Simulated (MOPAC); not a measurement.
**C3H3AlN2O2 (SMILES [CH3][Al]([N]=C=O)[N]=C=O) in MOPAC**

Aim: the energy of C3H3AlN2O2.

The results are computed with MOPAC 23.2.5.

6 further runs of the same task are left out: 1 that didn't finish, 5 set aside as unsound or not needed.

## (1) The system as given

The species is C3H3AlN2O2 (11 atoms), meant as a singlet with charge 0. SMILES: `[CH3][Al]([N]=C=O)[N]=C=O`. Geometry: a rough force-field guess. This is one conformer, not always the lowest.

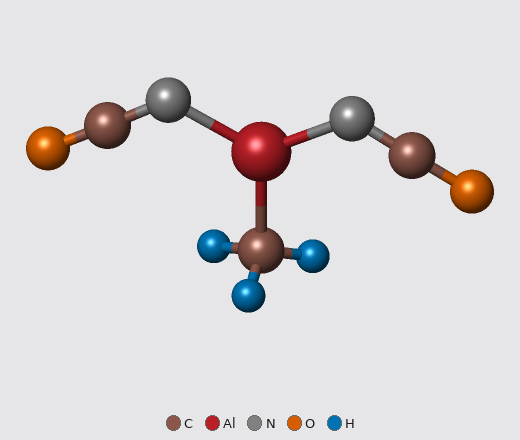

The structure, seen from a chosen angle (carbon brown, aluminium red, nitrogen grey, oxygen orange, hydrogen blue).

## (2) The input as written

mol.mop

```
PM6-D3H4 SINGLET PL 1SCF ITRY=4 EPS=2.37 AUX(PRECISION=6) THREADS=1
C3H3AlN2O2 energy

C -0.677300 1 -1.007400 1 0.618800 1
Al 0.236800 1 0.488600 1 -0.353000 1
N 1.099900 1 0.112900 1 -2.011500 1
C 1.104800 1 -1.028200 1 -2.528800 1
O 0.933200 1 -2.167400 1 -3.056800 1
N 0.515000 1 2.190500 1 0.506600 1
C 0.029200 1 2.399500 1 1.651700 1
O -0.459000 1 2.631300 1 2.752200 1
H -1.178100 1 -1.635600 1 -0.089800 1
H -1.518500 1 -0.519600 1 1.265800 1
H -0.020600 1 -1.521600 1 1.265100 1
```

Launch:

```bash
$ mopac mol.mop
```

mol.out:

```text
MOPAC v23.2.5
PM6-D3H4 CALCULATION RESULTS

 *  PM6-D3H4   - CORRECT DISPERSION AND HYDROGEN BOND TERMS USING THE D3H4 METHOD
 *  SINGLET    - SPIN STATE DEFINED AS A SINGLET
 *  EPS=2.37   - USE COSMO IMPLICIT SOLVATION MODEL
 *  1SCF       - DO 1 SCF AND THEN STOP
 *  THREADS=1  - MULTI-THREADING NOT USED
 *  ITRY=      - DO A MAXIMUM OF     4 ITERATIONS FOR SCF
 *  AUX        - OUTPUT AUXILIARY INFORMATION
 *  PL         - MONITOR CONVERGENCE IN DENSITY MATRIX
PM6-D3H4 SINGLET PL 1SCF ITRY=4 EPS=2.37 AUX(PRECISION=6) THREADS=1
 C3H3AlN2O2 energy

   ATOM   CHEMICAL          X               Y               Z
  NUMBER   SYMBOL      (ANGSTROMS)     (ANGSTROMS)     (ANGSTROMS)

     1       C         -0.67730000  *  -1.00740000  *   0.61880000  *
     2      Al          0.23680000  *   0.48860000  *  -0.35300000  *
     3       N          1.09990000  *   0.11290000  *  -2.01150000  *
     4       C          1.10480000  *  -1.02820000  *  -2.52880000  *
     5       O          0.93320000  *  -2.16740000  *  -3.05680000  *
     6       N          0.51500000  *   2.19050000  *   0.50660000  *
     7       C          0.02920000  *   2.39950000  *   1.65170000  *
     8       O         -0.45900000  *   2.63130000  *   2.75220000  *
     9       H         -1.17810000  *  -1.63560000  *  -0.08980000  *
    10       H         -1.51850000  *  -0.51960000  *   1.26580000  *
    11       H         -0.02060000  *  -1.52160000  *   1.26510000  *

          CARTESIAN COORDINATES

    NO.       ATOM           X           Y           Z

     1         C         -0.6773     -1.0074      0.6188
     2        Al          0.2368      0.4886     -0.3530
     3         N          1.0999      0.1129     -2.0115
     4         C          1.1048     -1.0282     -2.5288
     5         O          0.9332     -2.1674     -3.0568
     6         N          0.5150      2.1905      0.5066
     7         C          0.0292      2.3995      1.6517
     8         O         -0.4590      2.6313      2.7522
     9         H         -1.1781     -1.6356     -0.0898
    10         H         -1.5185     -0.5196      1.2658
    11         H         -0.0206     -1.5216      1.2651

           Empirical Formula: C3 H3 N2 O2 Al  =    11 atoms

      MOLECULAR POINT GROUP   :   Cs

 SINGLET STATE CALCULATION

      RHF CALCULATION, NO. OF DOUBLY OCCUPIED LEVELS = 20

 ALL CONVERGERS ARE NOW FORCED ON
 SHIFT=10, PULAY ON, CAMP-KING ON
 AND ITERATION COUNTER RESET

 ITERATION   1 PLS= 0.100E+01 0.000E+00 ENERGY     5944.279832 DELTAE 5844.2798315
 ITERATION   2 PLS= 0.116E+01 0.000E+00 ENERGY       41.604363 DELTAE-5902.6754680
 ITERATION   3 PLS= 0.129E+00 0.000E+00 ENERGY      -33.188706 DELTAE  -74.7930692

          """""""""""""UNABLE TO ACHIEVE SELF-CONSISTENCE

          DELTAE=  -0.7479E+02     DELTAP=   0.5842E-01

 -------------------------------------------------------------------------------
 PM6-D3H4 SINGLET PL 1SCF ITRY=4 EPS=2.37 AUX(PRECISION=6) THREADS=1
 C3H3AlN2O2 energy

     A FAILURE HAS OCCURRED, TREAT RESULTS WITH CAUTION!!
      ++++----**** FAILED TO ACHIEVE SCF. ****----++++

                              PM6-D3H4 CALCULATION

 FOR SOME REASON THE SCF CALCULATION FAILED.

 THE RESULTS WOULD BE MEANINGLESS, SO WILL NOT BE PRINTED.
 TRY TO FIND THE REASON FOR THE FAILURE BY USING 'PL'.

 CHECK YOUR GEOMETRY AND ALSO TRY USING SHIFT OR PULAY.

 CLOSED-SHELL ORGANIC MOLECULES SHOULD HAVE GOOD SCF CONVERGENCE,
 CHECK THEIR TOTAL CHARGE WITH THE 'LEWIS' KEYWORD,
 AND CHECK THEIR PROTONATION WITH THE 'ADD-H' KEYWORD.

   ATOM   CHEMICAL          X               Y               Z
  NUMBER   SYMBOL      (ANGSTROMS)     (ANGSTROMS)     (ANGSTROMS)

     1       C         -0.67730000  *  -1.00740000  *   0.61880000  *
     2      Al          0.23680000  *   0.48860000  *  -0.35300000  *
     3       N          1.09990000  *   0.11290000  *  -2.01150000  *
     4       C          1.10480000  *  -1.02820000  *  -2.52880000  *
     5       O          0.93320000  *  -2.16740000  *  -3.05680000  *
     6       N          0.51500000  *   2.19050000  *   0.50660000  *
     7       C          0.02920000  *   2.39950000  *   1.65170000  *
     8       O         -0.45900000  *   2.63130000  *   2.75220000  *
     9       H         -1.17810000  *  -1.63560000  *  -0.08980000  *
    10       H         -1.51850000  *  -0.51960000  *   1.26580000  *
    11       H         -0.02060000  *  -1.52160000  *   1.26510000  *

          THE SCF CALCULATION FAILED.

          UNABLE TO ACHIEVE SELF-CONSISTENCE

 *                                                                            *
 *     Error and normal termination messages reported in this calculation     *
 *                                                                            *
 * THE SCF CALCULATION FAILED.                                                *
 * UNABLE TO ACHIEVE SELF-CONSISTENCE                                         *
 * JOB ENDED NORMALLY                                                         *
 *                                                                            *

 TOTAL JOB TIME:             0.02 SECONDS

 == MOPAC DONE ==
```

Wall time 0.04 s (1 thread of Arm Neoverse N1, shared host).

## (3) What went wrong

The run stopped without converging.

The log says `THE SCF CALCULATION FAILED.`. What is wrong: the iteration cap is too low for convergence.
